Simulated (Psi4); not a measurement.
**Run report: SiN2H4F, single-point calculation (part 1 of 2)**

- system: SiN2H4F, multiplicity 2
- method: r2SCAN/def2-SVP, UKS, dispersion D4 (Psi4 1.11)

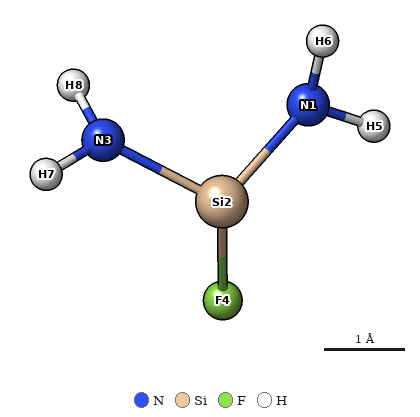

**Figure 1.** The input geometry (ball-and-stick view, seen at a tilt; atoms are numbered from 1 in the order of the input). Bond lengths as drawn: F–Si 1.85 Å, H–N 1.01 Å and N–Si 1.70 to 1.71 Å.

## The input (run.py)
```python
import psi4

psi4.set_memory(1600000000)
psi4.set_num_threads(1)
psi4.core.set_output_file('fh4n2si.out', False)

mol = psi4.geometry("""
0 2
N     -0.744107     1.174092    -0.177973
Si     0.587993     0.121892    -0.399373
N      0.851093    -0.650708     1.092627
F      0.045300    -0.971200    -1.794000
H     -1.260907     1.491492    -0.983073
H     -0.693007     1.887292     0.532127
H      1.719393    -1.112208     1.302427
H      0.081893    -0.999708     1.645127
symmetry c1
""")

psi4.set_options(dict(reference='uks'))

psi4.set_options({'reference': 'uhf', 'stability_analysis': 'follow', 'max_attempts': 5})
psi4.energy('scf/def2-SVP')
psi4.set_options({'reference': 'uks', 'stability_analysis': 'none', 'guess': 'read', 'guess_mix': False})

energy_value, wavefunction = psi4.energy('r2scan-d4/def2-SVP', molecule=mol, return_wfn=True)
print(f'r2scan-d4/def2-SVP energy: {energy_value:.10f} Eh')
for k, v in sorted(psi4.core.scalar_variables().items()):
    print(f'{k:45s} {v:18.10f}')
```

Launched with:
```bash
python run.py
```

## What the program printed
```
=> Loading Basis Set <=

    Name: DEF2-SVP
    Role: ORBITAL
    Keyword: BASIS

         ---------------------------------------------------------
                                   SCF
                              UHF Reference
                        1 Threads,   1525 MiB Core
         ---------------------------------------------------------

  ==> Geometry <==

    Molecular point group: c1
    Full point group: C1

    Geometry (in Angstrom), charge = 0, multiplicity = 2:

       Center              X                  Y                   Z               Mass
    ------------   -----------------  -----------------  -----------------  -----------------
         N           -0.980210269556     1.255538566380     0.200855000818    14.003074004430
         SI           0.351889730444     0.203338566380    -0.020544999182    27.976926534650
         N            0.614989730444    -0.569261433620     1.471455000818    14.003074004430
         F           -0.190803269556    -0.889753433620    -1.415171999182    18.998403162730
         H           -1.497010269556     1.572938566380    -0.604244999182     1.007825032230
         H           -0.929110269556     1.968738566380     0.910955000818     1.007825032230
         H            1.483289730444    -1.030761433620     1.681255000818     1.007825032230
         H           -0.154210269556    -0.918261433620     2.023955000818     1.007825032230

  Running in c1 symmetry.

  Rotational constants: A =      0.23199  B =      0.18372  C =      0.11341 [cm^-1]
  Rotational constants: A =   6954.73754  B =   5507.72743  C =   3400.07377 [MHz]
  Nuclear repulsion =  167.700452498957844

  Charge       = 0
  Multiplicity = 2
  Electrons    = 41
  Nalpha       = 21
  Nbeta        = 20

  ==> Algorithm <==

  SCF Algorithm Type is DF.
  DIIS enabled.
  MOM disabled.
  Fractional occupation disabled.
  Guess Type is SAD.
  Energy threshold   = 1.00e-06
  Density threshold  = 1.00e-06
  Integral threshold = 1.00e-12

  ==> Primary Basis <==

  Basis Set: DEF2-SVP
    Blend: DEF2-SVP
    Number of shells: 38
    Number of basis functions: 80
    Number of Cartesian functions: 84
    Spherical Harmonics?: true
    Max angular momentum: 2

   => Loading Basis Set <=

    Name: (DEF2-SVP AUX)
    Role: JKFIT
    Keyword: DF_BASIS_SCF

  ==> Integral Setup <==

  DFHelper Memory: AOs need 0.023 GiB; user supplied 1.118 GiB.
  SCF_SUBTYPE=INCORE selected. In-core MEM_DF algorithm will be used.
  Using in-core AOs.

  ==> MemDFJK: Density-Fitted J/K Matrices <==

    J tasked:                   Yes
    K tasked:                   Yes
    wK tasked:                   No
    Memory [MiB]:              1144
    Algorithm:                 Core
    Schwarz Cutoff:           1E-12
    Mask sparsity (%):       1.1250
    Fitting Condition:        1E-10

   => Auxiliary Basis Set <=

  Basis Set: (DEF2-SVP AUX)
    Blend: DEF2-UNIVERSAL-JKFIT
    Number of shells: 137
    Number of basis functions: 431
    Number of Cartesian functions: 514
    Spherical Harmonics?: true
    Max angular momentum: 4

  Minimum eigenvalue in the overlap matrix is 1.7793235845E-02.
  Reciprocal condition number of the overlap matrix is 3.7269406768E-03.
    Using symmetric orthogonalization.

  ==> Pre-Iterations <==

  SCF Guess: Superposition of Atomic Densities via on-the-fly atomic UHF (no occupation information).

   -------------------------
    Irrep   Nso     Nmo
   -------------------------
     A         80      80
   -------------------------
    Total      80      80
   -------------------------

  ==> Iterations <==

                           Total Energy        Delta E     RMS |[F,P]|

   @DF-UHF iter SAD:  -498.28134289558227   -4.98281e+02   0.00000e+00
   @DF-UHF iter   1:  -499.22920474328453   -9.47862e-01   7.55684e-03 DIIS/ADIIS
   @DF-UHF iter   2:  -499.35507912665764   -1.25874e-01   4.27626e-03 DIIS/ADIIS
   @DF-UHF iter   3:  -499.39962408676575   -4.45450e-02   5.39202e-04 DIIS/ADIIS
   @DF-UHF iter   4:  -499.40126436143635   -1.64027e-03   1.79563e-04 DIIS/ADIIS
   @DF-UHF iter   5:  -499.40139585383201   -1.31492e-04   5.82426e-05 DIIS
   @DF-UHF iter   6:  -499.40141858916542   -2.27353e-05   2.14920e-05 DIIS
   @DF-UHF iter   7:  -499.40142370535801   -5.11619e-06   9.29431e-06 DIIS
   @DF-UHF iter   8:  -499.40142485587984   -1.15052e-06   3.64933e-06 DIIS
   @DF-UHF iter   9:  -499.40142503899153   -1.83112e-07   1.52884e-06 DIIS
   @DF-UHF iter  10:  -499.40142506990890   -3.09174e-08   6.39578e-07 DIIS
  Energy and wave function converged.

    Wavefunction stable under totally symmetric rotations.
    Lowest totally symmetric eigenvalue: 0.195464
    Lowest UHF->UHF stability eigenvalues:
       A 0.195464

    Stability analysis over.

  ==> Post-Iterations <==

   @Spin Contamination Metric:   4.486127581E-03
   @S^2 Expected:                7.500000000E-01
   @S^2 Observed:                7.544861276E-01
   @S   Expected:                5.000000000E-01
   @S   Observed:                5.000000000E-01

    Orbital Energies [Eh]
    ---------------------

    Alpha Occupied:

       1A    -68.824730     2A    -26.205362     3A    -15.554358
       4A    -15.553975     5A     -6.184003     6A     -4.298685
       7A     -4.291475     8A     -4.290896     9A     -1.451198
      10A     -1.154977    11A     -1.125596    12A     -0.728006
      13A     -0.681158    14A     -0.671751    15A     -0.604811
      16A     -0.597543    17A     -0.572252    18A     -0.555141
      19A     -0.470156    20A     -0.434592    21A     -0.340344

    Alpha Virtual:

      22A      0.170950    23A      0.175783    24A      0.198270
      25A      0.241693    26A      0.253632    27A      0.256770
      28A      0.321469    29A      0.350027    30A      0.550745
      31A      0.589131    32A      0.628596    33A      0.644334
      34A      0.672167    35A      0.747012    36A      0.800189
      37A      0.833374    38A      0.928571    39A      0.958078
      40A      0.978155    41A      1.002383    42A      1.030112
      43A      1.061219    44A      1.102565    45A      1.126072
      46A      1.140616    47A      1.210454    48A      1.229290
      49A      1.334864    50A      1.532713    51A      1.551508
      52A      1.595697    53A      1.633856    54A      1.650110
      55A      1.852076    56A      1.885408    57A      1.979480
      58A      2.018887    59A      2.065994    60A      2.144063
      61A      2.201557    62A      2.443946    63A      2.453094
      64A      2.472211    65A      2.479145    66A      2.873987
      67A      2.919412    68A      2.953739    69A      2.970563
      70A      3.081001    71A      3.133069    72A      3.467080
      73A      3.480938    74A      3.540758    75A      3.542227
      76A      3.561905    77A      3.576533    78A      3.666088
      79A      3.710253    80A      3.776040

    Beta Occupied:

       1A    -68.818536     2A    -26.200614     3A    -15.551401
       4A    -15.548629     5A     -6.173628     6A     -4.287717
       7A     -4.287115     8A     -4.279856     9A     -1.437679
      10A     -1.143112    11A     -1.114697    12A     -0.704914
      13A     -0.673625    14A     -0.665156    15A     -0.587538
      16A     -0.577133    17A     -0.559419    18A     -0.548267
      19A     -0.438373    20A     -0.423099

    Beta Virtual:

      21A      0.067205    22A      0.180592    23A      0.191461
      24A      0.235284    25A      0.244678    26A      0.256454
      27A      0.290067    28A      0.328356    29A      0.392055
      30A      0.565208    31A      0.608516    32A      0.648104
      33A      0.673268    34A      0.710514    35A      0.794728
      36A      0.806889    37A      0.845945    38A      0.934633
      39A      0.966956    40A      0.984786    41A      1.009995
      42A      1.039231    43A      1.067927    44A      1.114187
      45A      1.130443    46A      1.148406    47A      1.218291
      48A      1.238166    49A      1.346788    50A      1.535369
      51A      1.554756    52A      1.600728    53A      1.642118
      54A      1.654957    55A      1.855379    56A      1.888092
      57A      1.980570    58A      2.019395    59A      2.075055
      60A      2.145251    61A      2.203497    62A      2.451955
      63A      2.455142    64A      2.476103    65A      2.482499
      66A      2.878620    67A      2.924293    68A      2.962226
      69A      2.977742    70A      3.086059    71A      3.138912
      72A      3.471379    73A      3.482970    74A      3.543603
      75A      3.545081    76A      3.569857    77A      3.583569
      78A      3.670112    79A      3.713428    80A      3.784501

    Final Occupation by Irrep:
              A
    DOCC [    20 ]
    SOCC [     1 ]
    NA   [    21 ]
    NB   [    20 ]

  @DF-UHF Final Energy:  -499.40142506990890

   => Energetics <=

    Nuclear Repulsion Energy =            167.7004524989578442
    One-Electron Energy =               -1025.5922281386424402
    Two-Electron Energy =                 358.4903505697757282
    Total Energy =                       -499.4014250699088961

  UHF NO Occupations:
  HONO-2 :   19  A 1.9994639
  HONO-1 :   20  A 1.9986475
  HONO-0 :   21  A 1.0000000
  LUNO+0 :   22  A 0.0013525
  LUNO+1 :   23  A 0.0005361
  LUNO+2 :   24  A 0.0001634
  LUNO+3 :   25  A 0.0000679

Computation Completed

Properties will be evaluated at   0.000000,   0.000000,   0.000000 [a0]

Properties computed using the SCF density matrix

 Multipole Moments:

 ------------------------------------------------------------------------------------
     Multipole            Electronic (a.u.)      Nuclear  (a.u.)        Total (a.u.)
 ------------------------------------------------------------------------------------

 L = 1.  Multiply by 2.5417464519 to convert [e a0] to [Debye]
 Dipole X            :          1.0799525           -0.8397150            0.2402375
 Dipole Y            :         -1.5472624            2.3348572            0.7875948
 Dipole Z            :         -3.9718131            5.0907559            1.1189428
 Magnitude           :                                                    1.3892633

 ------------------------------------------------------------------------------------

	total time  =          2 seconds =       0.03 minutes

   => Loading Basis Set <=

    Name: DEF2-SVP
    Role: ORBITAL
    Keyword: BASIS

   => R2SCAN-D4(BJ,EEQ)ATM: Empirical Dispersion <=

        a1 =       0.515592
        a2 =       5.773429
       alp =      16.000000
        s6 =       1.000000
        s8 =       0.601875
        s9 =       1.000000
        ga =       3.000000
        gc =       2.000000
        wf =       6.000000

         ---------------------------------------------------------
                                   SCF
                              UKS Reference
                        1 Threads,   1525 MiB Core
         ---------------------------------------------------------

  ==> Geometry <==

    Molecular point group: c1
    Full point group: C1

    Geometry (in Angstrom), charge = 0, multiplicity = 2:
```

Run time: the Psi4 run behind this (8 atoms in its input) took 12 s of wall time on one thread of AMD EPYC 9R45 (Zen 5). The host was shared with other jobs, which can slow a run.
